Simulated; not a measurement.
# 1T-NiO2 monolayer in a perpendicular field

Aim: how the 1T-NiO2 monolayer screens a field along its normal, and what the field does to its bands. A positive field points along +c.

Method: plane-wave DFT, PBE-D3(BJ), built-in PAW.

## Step 1: The starting structure

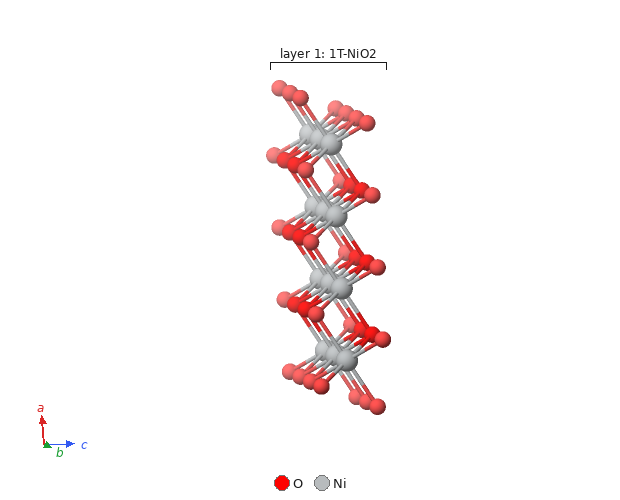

The cell as given, from the side, with the c axis across the page (oxygen red, nickel light grey). 3×2×1 cells are drawn. Some periodic images of atoms are drawn too.

The cell holds 3 atoms: 2 O and 1 Ni. Its edges and angles: a = 2.590 Å, b = 2.590 Å, c = 34.990 Å, α = 90.0°, β = 90.0°, γ = 120.0°. Vacuum lies along c.

## Step 2: Relaxation

The starting cell is a guess, so the in-plane lattice and the atoms are relaxed first, with the slab cut off from its images along the normal.

The input, input.yaml:

```yaml
crystal:
  lattice:
    - [2.589848, 0.0, 0.0]
    - [-1.294924, 2.2428741599, 0.0]
    - [0.0, 0.0, 34.9898191986]
  atoms:
    - { symbol: O, position: [0.6666666667, 0.3333333333, 0.4715657405] }
    - { symbol: Ni, position: [0.0, 0.0, 0.5] }
    - { symbol: O, position: [0.3333333333, 0.6666666667, 0.5284342595] }
  periodic: [true, true, false]
kpoints:
  mp_grid: { grid: [12, 12, 1] }
hamiltonian:
  xc: pbe
  dispersion: d3bj
scf:
  occupations: { method: fermi_dirac, width: 0.05 }
  convergence: { dr2_threshold: 1.0e-09 }
relax:
  f_tol: 0.004
  max_steps: 90
  cell: {}
output:
  write_potential: true
  write_density: true
  volumetric_format: npy
```

Run with:

```
> dft run input.yaml --threads 2 --pin off --max-ram 3072MiB --backend cpu --events-out ev --progress --plain --runs-dir out
```

Numbers of over 12 decimals in the logs are rounded to 6 here.

Log:

```text
Warning: relax.cell: scf.convergence.dr2_threshold = 1e-9 eV is looser than the 2.0868728378e-10 eV advised for a relaxation that steers and ends on the stress (1e-10 eV for each atom of the cell: 3, times the square of relax.cell.stress_2d_tol = 0.05 N/m over 12.0 Å (the atoms' height at the walk's start and 5 Å past either face), 4.170e-2 GPa, over a crystal's default 0.05). What an SCF threshold leaves in a stress goes as its square root, and in the free energy as the threshold itself, and one threshold admits the most on a small cell: [figures from the program's tests cut] Set scf.convergence.dr2_threshold to 2.0868728378e-10 eV or tighter. [rest of the remark cut]
Engine: dft, aarch64-unknown-linux-gnu
Pseudopotentials: kind: paw
Pseudopotential: O, paw, valence charge 6, recommended cutoff 420 eV (normal), O.paw
Pseudopotential: Ni, paw, valence charge 18, recommended cutoff 420 eV (normal), Ni.paw
Functional definition: PBE
  parameter kappa = 0.804
  parameter beta = 0.066725
  exchange = pbe_x(kappa = kappa, mu = beta*pi^2/3)
  correlation = pbe_c(beta = beta)
Crystal: 3 atoms, lattice volume = 203.245 Å³
Basis set: ecut = 420 eV, 4071 PW (Γ), exchange–correlation on 36×36×480 points (8 copies of the dense FFT grid, shifted against one another)
Bands: 19, of which v1, the nominal top of the filled ones, is band 15 counted from 1 (14 counted from 0)
Symmetry: 12 space group operations
Space group: P-3m1 (ITA 164), of the structure as read, at distance tolerance 5.9e-5 Å
k-points: 19 of 144
Non-local potential: O, projectors of the file, l = 0: 2, l = 1: 2, l = 2: 1
Non-local potential: Ni, projectors of the file, l = 0: 3, l = 1: 2, l = 2: 3, l = 3: 1
PAW form: soft (Blöchl's): semilocal exchange-correlation on the pseudo side does not see the compensation charge
PAW one-centre angular grid: O, 110 points (default); XC on 64 Gauss nodes
PAW one-centre angular grid: Ni, 590 points (default); XC on 64 Gauss nodes
Initial density: superposition of atomic densities (neutral atoms: chi_scale 0, normalization atom), corrected by the library's trained network
Initial wavefunctions: pseudopotential atomic-orbital guess
Functional: x = pbe(κ = 0.804, μ = 0.219515), c = pbe(β = 0.066725)
SCF iter   1: F=—  HF=-6971.460604 eV  |F-HF|=—  |Δ(HF+E_count)|=         —  Δρ=5.18e-3  dr2=2.92e-2  ethr=1.77e-3  ⟨swp⟩=12.5  Hψ=3018  notcnv=0
preconditioner: auto → Resta (q_TF=auto, 1.983 Å⁻¹)  ε∞=1.9  [insulator: Δε(μ)=1.811 eV  Ē_g=12.916 eV  σ=0.050 eV  W_gap=1.00  n_scr=22 (ndim 8)  ℏωp=12.2 eV  f_vac=0.856  D(μ)=0.00/eV (n_scr^D=0)  ε∞_Penn≈1.9  vacuum switching on, ρ_ref=1.2e-2 e/Å³]
SCF iter   2: F=—  HF=-6971.473820 eV  |F-HF|=—  |Δ(HF+E_count)|=   1.32e-2  Δρ=9.29e-3  dr2=1.29e-1  ethr=9.74e-5  ⟨swp⟩=4.7  Hψ=1198  notcnv=0
SCF iter   3: F=—  HF=-6971.458373 eV  |F-HF|=—  |Δ(HF+E_count)|=   1.54e-2  Δρ=2.24e-3  dr2=5.57e-3  ethr=9.74e-5  ⟨swp⟩=3.6  Hψ=899  notcnv=0
SCF iter   4: F=—  HF=-6971.458030 eV  |F-HF|=—  |Δ(HF+E_count)|=   3.43e-4  Δρ=3.29e-4  dr2=9.28e-5  ethr=1.86e-5  ⟨swp⟩=3.8  Hψ=709  notcnv=0
SCF iter   5: F=—  HF=-6971.458108 eV  |F-HF|=—  |Δ(HF+E_count)|=   7.80e-5  Δρ=9.62e-5  dr2=9.72e-6  ethr=3.09e-7  ⟨swp⟩=3.5  Hψ=959  notcnv=0
SCF iter   6: F=—  HF=-6971.458118 eV  |F-HF|=—  |Δ(HF+E_count)|=   1.04e-5  Δρ=2.68e-5  dr2=9.15e-7  ethr=3.24e-8  ⟨swp⟩=3.8  Hψ=934  notcnv=0
SCF iter   7: F=—  HF=-6971.458104 eV  |F-HF|=—  |Δ(HF+E_count)|=   1.43e-5  Δρ=3.97e-6  dr2=2.54e-8  ethr=3.05e-9  ⟨swp⟩=3.4  Hψ=706  notcnv=0
SCF iter   8: F=—  HF=-6971.458104 eV  |F-HF|=—  |Δ(HF+E_count)|=   2.42e-7  Δρ=1.04e-6  dr2=1.72e-9  ethr=8.48e-11  ⟨swp⟩=2.5  Hψ=676  notcnv=0
SCF iter   9: F=-6971.458104 eV  HF=-6971.458104 eV  |F-HF|=6.37e-11  |Δ(HF+E_count)|=   5.44e-8  Δρ=3.14e-7  dr2=1.29e-10  ethr=3.33e-12  ⟨swp⟩=12.5  Hψ=2903  notcnv=0
SCF 1 converged in 9 iterations: F = -6971.458104 eV  dr2 = 1.29e-10
  greatest PAW one-centre occupation: 1.000 electrons in one spin orbital (limit 2), on the Ni atom at site 1 (counted from 0), in its partial waves of l = 0
relax step   1: F+E_penalty+E_count = -6971.45810449 eV  Δ(F+E_penalty+E_count) = +0.000e0 eV  max|allowed force component| = 1.324e0 eV/Å  Δτ_max = 0.0000 Å  P = +23.816 N/m  Ω = 203.245 Å³  fix = [c, alpha, beta]  reactions: c +0.000 N/m  (9 SCF iters, accepted)
Crystal: 3 atoms, lattice volume = 216.768 Å³
Basis set: ecut = 420 eV, 4323 PW (Γ), exchange–correlation on 36×36×480 points (8 copies of the dense FFT grid, shifted against one another)
Initial density: handed on by an earlier stage of this run
Initial wavefunctions: those handed on with the density
iter 1 solved again at ethr=3.52e-4 eV; its pass at ethr=3.10e-3 eV (dr2=1.06e-1 eV) is discarded
SCF iter   1: F=—  HF=-6971.848597 eV  |F-HF|=—  |Δ(HF+E_count)|=         —  Δρ=8.30e-3  dr2=1.07e-1  ethr=3.52e-4  ⟨swp⟩=2.8  Hψ=2805  notcnv=0  defer=1
preconditioner: auto → Resta (q_TF=auto, 1.962 Å⁻¹)  ε∞=1.9  [insulator: Δε(μ)=1.608 eV  Ē_g=12.467 eV  σ=0.050 eV  W_gap=1.00  n_scr=20 (ndim 8)  ℏωp=11.8 eV  f_vac=0.860  D(μ)=0.00/eV (n_scr^D=0)  ε∞_Penn≈1.9  vacuum switching on, ρ_ref=1.1e-2 e/Å³]
SCF iter   2: F=—  HF=-6971.900070 eV  |F-HF|=—  |Δ(HF+E_count)|=   5.15e-2  Δρ=1.81e-2  dr2=5.23e-1  ethr=3.52e-4  ⟨swp⟩=3.7  Hψ=814  notcnv=0  recentre
SCF iter   3: F=—  HF=-6971.837788 eV  |F-HF|=—  |Δ(HF+E_count)|=   6.23e-2  Δρ=3.07e-3  dr2=1.11e-2  ethr=3.52e-4  ⟨swp⟩=4.3  Hψ=1035  notcnv=0
SCF iter   4: F=—  HF=-6971.837842 eV  |F-HF|=—  |Δ(HF+E_count)|=   5.43e-5  Δρ=5.88e-4  dr2=2.03e-4  ethr=3.69e-5  ⟨swp⟩=2.7  Hψ=717  notcnv=0
SCF iter   5: F=—  HF=-6971.838009 eV  |F-HF|=—  |Δ(HF+E_count)|=   1.67e-4  Δρ=1.55e-4  dr2=2.93e-5  ethr=6.75e-7  ⟨swp⟩=3.3  Hψ=866  notcnv=0
SCF iter   6: F=—  HF=-6971.838053 eV  |F-HF|=—  |Δ(HF+E_count)|=   4.45e-5  Δρ=4.35e-5  dr2=2.35e-6  ethr=9.76e-8  ⟨swp⟩=3.6  Hψ=828  notcnv=0
SCF iter   7: F=—  HF=-6971.838043 eV  |F-HF|=—  |Δ(HF+E_count)|=   1.01e-5  Δρ=1.09e-5  dr2=1.65e-7  ethr=7.83e-9  ⟨swp⟩=3.3  Hψ=623  notcnv=0
SCF iter   8: F=—  HF=-6971.838043 eV  |F-HF|=—  |Δ(HF+E_count)|=   2.20e-7  Δρ=4.37e-6  dr2=2.90e-8  ethr=5.50e-10  ⟨swp⟩=2.8  Hψ=702  notcnv=0
SCF iter   9: F=-6971.838043 eV  HF=-6971.838043 eV  |F-HF|=1.51e-10  |Δ(HF+E_count)|=   9.98e-9  Δρ=3.93e-7  dr2=1.71e-10  ethr=3.33e-12  ⟨swp⟩=10.9  Hψ=3299  notcnv=0
SCF 2 converged in 9 iterations: F = -6971.838043 eV  dr2 = 1.71e-10
[...]
relax step   4: F+E_penalty+E_count = -6971.99969496 eV  Δ(F+E_penalty+E_count) = -2.292e-3 eV  max|allowed force component| = 3.982e-2 eV/Å  Δτ_max = 0.0015 Å  P = +0.174 N/m  Ω = 234.703 Å³  energy of the carried Pulay correction = -2.400e-2 eV  fix = [c, alpha, beta]  reactions: c +0.000 N/m  (8 SCF iters, accepted)
[...]
relax step   5: F+E_penalty+E_count = -6971.99968827 eV  Δ(F+E_penalty+E_count) = +6.686e-6 eV  max|allowed force component| = 4.384e-3 eV/Å  Δτ_max = 0.0015 Å  P = +0.001 N/m  Ω = 234.838 Å³  energy of the carried Pulay correction = -2.410e-2 eV  fix = [c, alpha, beta]  reactions: c +0.000 N/m  (7 SCF iters, accepted)
[...]
relax step   6: F+E_penalty+E_count = -6971.99970681 eV  Δ(F+E_penalty+E_count) = -1.853e-5 eV  max|allowed force component| = 1.384e-5 eV/Å  Δτ_max = 0.0003 Å  P = -0.001 N/m  Ω = 234.813 Å³  energy of the carried Pulay correction = -2.408e-2 eV  fix = [c, alpha, beta]  reactions: c -0.000 N/m  (6 SCF iters, accepted)
[...]
relax step   7: F+E_penalty+E_count = -6972.06548828 eV  Δ(F+E_penalty+E_count) = -6.578e-2 eV  max|allowed force component| = 1.141e-2 eV/Å  Δτ_max = 0.0000 Å  P = +1.819 N/m  Ω = 234.813 Å³  fix = [c, alpha, beta]  reactions: c +0.000 N/m  stress off target by 1.82e0 N/m on what of the cell is left free  SCF on the basis re-selected at this cell (its energy is not comparable with the rows above)  (8 SCF iters)
[...]
relax step   8: F+E_penalty+E_count = -6972.06952325 eV  Δ(F+E_penalty+E_count) = -4.035e-3 eV  max|allowed force component| = 1.350e-3 eV/Å  Δτ_max = 0.0086 Å  P = +0.403 N/m  Ω = 238.309 Å³  energy of the carried Pulay correction = -2.740e-3 eV  fix = [c, alpha, beta]  reactions: c +0.000 N/m  (10 SCF iters, accepted)
[...]
relax step   9: F+E_penalty+E_count = -6972.06901451 eV  Δ(F+E_penalty+E_count) = +5.087e-4 eV  max|allowed force component| = 2.482e-3 eV/Å  Δτ_max = 0.0025 Å  P = -0.005 N/m  Ω = 239.347 Å³  energy of the carried Pulay correction = -3.618e-3 eV  fix = [c, alpha, beta]  reactions: c -0.000 N/m  (7 SCF iters, accepted)
iter 1 solved again at ethr=1.51e-7 eV; its pass at ethr=3.10e-3 eV (dr2=4.53e-5 eV) is discarded
SCF iter   1: F=—  HF=-6972.065716 eV  |F-HF|=—  |Δ(HF+E_count)|=         —  Δρ=2.56e-4  dr2=5.23e-6  ethr=1.51e-7  ⟨swp⟩=5.6  Hψ=4237  notcnv=0
preconditioner: auto → Resta (q_TF=auto, 1.930 Å⁻¹)  ε∞=1.9  [insulator: Δε(μ)=1.320 eV  Ē_g=11.798 eV  σ=0.050 eV  W_gap=1.00  n_scr=20 (ndim 8)  ℏωp=11.3 eV  f_vac=0.859  D(μ)=0.00/eV (n_scr^D=0)  ε∞_Penn≈1.9  vacuum switching on, ρ_ref=1.0e-2 e/Å³]
SCF iter   2: F=—  HF=-6972.070220 eV  |F-HF|=—  |Δ(HF+E_count)|=   4.50e-3  Δρ=1.29e-4  dr2=2.69e-6  ethr=1.74e-8  ⟨swp⟩=3.1  Hψ=833  notcnv=0
SCF iter   3: F=—  HF=-6972.072091 eV  |F-HF|=—  |Δ(HF+E_count)|=   1.87e-3  Δρ=1.15e-4  dr2=1.77e-5  ethr=8.96e-9  ⟨swp⟩=3.8  Hψ=964  notcnv=0  recentre
SCF iter   4: F=—  HF=-6972.072727 eV  |F-HF|=—  |Δ(HF+E_count)|=   6.35e-4  Δρ=1.68e-5  dr2=1.19e-7  ethr=8.96e-9  ⟨swp⟩=3.7  Hψ=888  notcnv=0
SCF iter   5: F=—  HF=-6972.072848 eV  |F-HF|=—  |Δ(HF+E_count)|=   1.21e-4  Δρ=2.13e-6  dr2=9.27e-9  ethr=3.96e-10  ⟨swp⟩=3.2  Hψ=772  notcnv=0
iter 6 met the thresholds in force, and the SCF goes on: an eigenvalue changes by 2.42 meV, over its tolerance of 1.02 meV (output.eigenvalues, Limitations)
SCF iter   6: F=-6972.072848 eV  HF=-6972.072848 eV  |F-HF|=1.09e-7  |Δ(HF+E_count)|=   2.89e-7  Δρ=2.31e-7  dr2=6.28e-11  ethr=3.33e-12  ⟨swp⟩=18.5  Hψ=3586  notcnv=0
SCF iter   7: F=-6972.072848 eV  HF=-6972.072848 eV  |F-HF|=3.25e-9  |Δ(HF+E_count)|=   1.06e-7  Δρ=1.69e-7  dr2=4.61e-11  ethr=1.00e-12  ⟨swp⟩=10.2  Hψ=2663  notcnv=0
SCF 10 converged in 7 iterations: F = -6972.072848 eV  dr2 = 4.61e-11
relax step  10: F+E_penalty+E_count = -6972.07284824 eV  Δ(F+E_penalty+E_count) = -3.834e-3 eV  max|allowed force component| = 2.357e-3 eV/Å  Δτ_max = 0.0000 Å  P = +0.027 N/m  Ω = 239.347 Å³  fix = [c, alpha, beta]  reactions: c +0.000 N/m  stress off target by 2.66e-2 N/m on what of the cell is left free  SCF on the basis re-selected at this cell (its energy is not comparable with the rows above)  (7 SCF iters)
basis re-selected at this cell: Δ(F+E_penalty+E_count) = -3.834e-3 eV, ΔP = +0.032 N/m vs the last step (what re-selecting the basis moved, of the pressure what is left beyond the Pulay correction that the steps carried, after the strain that the cell walked since its last selection, with what the two solves' SCF thresholds leave and, on support functions, any second-order correction that the steps lacked; it is no m [...]
WARN: The output density's exchange-correlation potential varies sharply where the density is thin. Do not read a vacuum level from v_tot or v_xc, or from such a field of the output density. On a cell that repeats whose density bears no net charge and no dipole along the vacuum's axis use v_es (v_loc + v_h of the components); under efield.dipole_correction with no amplitude use v_es + v_field, which holds any externa [...]
SCF converged after 7 iterations
an eigenvalue changed by more than its tolerance at an iteration that met the thresholds in force, so the SCF went on 1 time: the last check found none over its tolerance
Free energy (F): -6972.072848 eV
Harris-Foulkes:  -6972.072848 eV  (|F-HF|=3.25e-9)
Internal energy: -6972.072848 eV  (E = F + TS)
E sigma→0 (E₀):  -6972.072848 eV
Entropy (-TS):   -0.000000 eV (-0.000 meV/atom)
Fermi energy:    -7.444016 eV
--- Per-component energies (eV) ---
  E_band       = -959.164027
  E_kinetic    = 623.120822
  E_local      = -98739.162627  (includes V_loc(G=0)·N_el)
  E_nonlocal   = 722.028628
  E_hartree    = 48652.975220
  E_xc         = -230.862684
  E_vxc        = -295.655020  (∫ρ·V_xc dr)
  E_paw        = -1934.113634  (= ΣΔE_a)
  E_vpaw       = -575.450481  (= ΣTr[D̂ρ^β])
  E_aug_tail   = 0.004814  (compensation charges beyond the density's cutoff)
  E_ewald      = 43934.248921
  E_disp       = -0.312308  (pairwise vdW)
  E_smearing   = -0.000000  (= −TS)
  E_closure    = 0.000000  (closes the sum)
  Σ components = -6972.072848   (vs F -6972.072848, Δ=0.00e0)
--- Forces (eV/Å), atoms counted from 1 ---
  atom   1  O      0.00000000     0.00000000     0.00235695
  atom   2  Ni     0.00000000     0.00000000     0.00000000
  atom   3  O     -0.00000000    -0.00000000    -0.00235695
  max |Σ_I F_I| component: 9.25e-18 eV/Å
--- 2D stress c σ (N/m, compression-positive) ---
        0.026567      -0.000000       0.000000
       -0.000000       0.026567       0.000000
        0.000000       0.000000       0.000000
  P = ½ c Tr σ = 0.0266 N/m
--- Band table (eV; the first three rows and the last of 19) ---
  k-point 0: bands = [... 11 lower, -9.3095, -9.0037, -9.0037, -8.1992, -5.6968, -5.6968, -0.8258, -0.3464]
  k-point 1: bands = [... 11 lower, -9.1909, -9.1115, -8.8712, -8.1316, -5.9265, -5.7487, -0.5965, -0.1781]
  k-point 2: bands = [... 11 lower, -9.3236, -8.8135, -8.7129, -8.1333, -6.4482, -5.8545, 0.0235, 0.3175]
  k-point 18: bands = [... 11 lower, -10.7132, -9.7249, -8.7186, -8.7186, -6.4418, -6.4418, 6.3711, 6.3847]
  the weakly bound empty levels are not read free of the cell's end (no_gap_told)
--- Relaxed structure (8 steps of the walk, 8 accepted, 2 SCFs on fresh bases) ---
  F+E_penalty+E_count = -6972.07284824 eV   max|allowed force component| = 2.357e-3 eV/Å   (the final SCF, on the basis selected at the relaxed cell)
  cell:  # Å, volume = 239.3470 Å³
    - [2.810463, 0.0, 0]
    - [-1.405231, 2.433932, 0]
    - [0, 0, 34.9898191986]
  atoms:
    - { symbol: O, position: [0.666667, 0.333333, 0.472963] }
    - { symbol: Ni, position: [0, 0, 0.5] }
    - { symbol: O, position: [0.333333, 0.666667, 0.527037] }
```

The job ended after 45 s (2 threads of Arm Neoverse N1, shared host; peak memory 0.49 GiB).

This run has no spin polarisation, although Ni can carry a moment.

The steps of the relaxation:

| step | energy less that of the first step (eV) | largest force component (eV/Å) | volume (Å³) |
| --- | --- | --- | --- |
| 1 | 0.0000 | 1.3236 | 203.25 |
| 2 | -0.3799 | 0.6992 | 216.77 |
| 3 | -0.5393 | 0.1796 | 232.58 |
| 4 | -0.5416 | 0.0398 | 234.70 |
| 5 | -0.5416 | 0.0044 | 234.84 |
| 6 | -0.5416 | 0.0000 | 234.81 |
| 7* | -0.6074 | 0.0114 | 234.81 |
| 8 | -0.6114 | 0.0014 | 238.31 |
| 9 | -0.6109 | 0.0025 | 239.35 |
| 10* | -0.6147 | 0.0024 | 239.35 |

Relaxation steps marked * repeat the geometry before them on a plane-wave basis chosen anew for their cell, so energy and pressure can jump there.

Forces are held to the 12 operations that the run works with; a distortion that breaks them can't arise in this run.

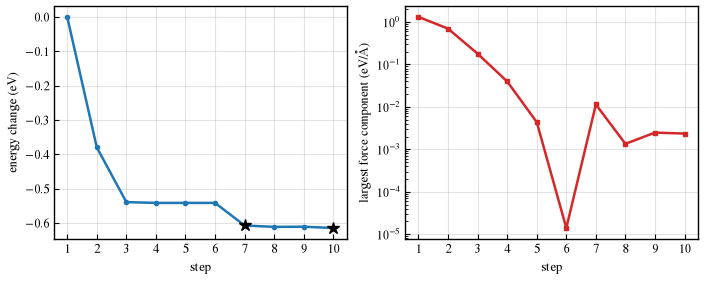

Energy and largest force along the relaxation. Stars mark steps on a basis chosen anew.

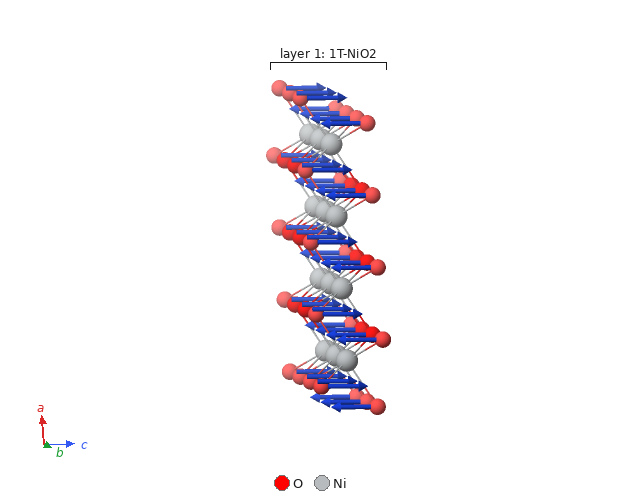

Displacements in the relaxation, exaggerated, measured against the changing cell; the longest in the cell stands for 0.05 Å. 3×2×1 cells are drawn. Some periodic images of atoms are drawn too.

```csv
cell as run,before,after,change
a (Å),2.590,2.810,+8.5 %
b (Å),2.590,2.810,+8.5 %
```

The atoms that moved most (Å, along periodic axes as changes of fractional coordinates times the final cell, across vacuum about the mean position):

| atom | dx | dy | dz | length |
| --- | --- | --- | --- | --- |
| O1 | 0.000 | 0.000 | 0.049 | 0.049 |
| O3 | 0.000 | 0.000 | -0.049 | 0.049 |

Final coordinates:

```xyz
3
Lattice="2.8105 0.0000 0.0000 -1.4052 2.4339 0.0000 0.0000 0.0000 34.9898" Properties=species:S:1:pos:R:3
O     1.4052    0.8113   16.5489
Ni    0.0000    0.0000   17.4949
O     0.0000    1.6226   18.4409
```

The lattice constant a goes from 2.590 to 2.810 Å.

(Part 1 of 3 ends here.)

[Logs are printed without paths, hosts, clocks, repeated set-up lines and the standing remarks that a program may print on its own settings, such as how far it seeks lower states.]

[Hosts, paths, dates, database ids (printed as entryN), source tags and the programs' standing remarks are cut or masked in the printed files.]

[Maps of the electrostatic potential energy from the program leave out the sawtooth potential of an applied field or a dipole correction, so their vacuum need not be flat; planar profiles and work functions include it.]
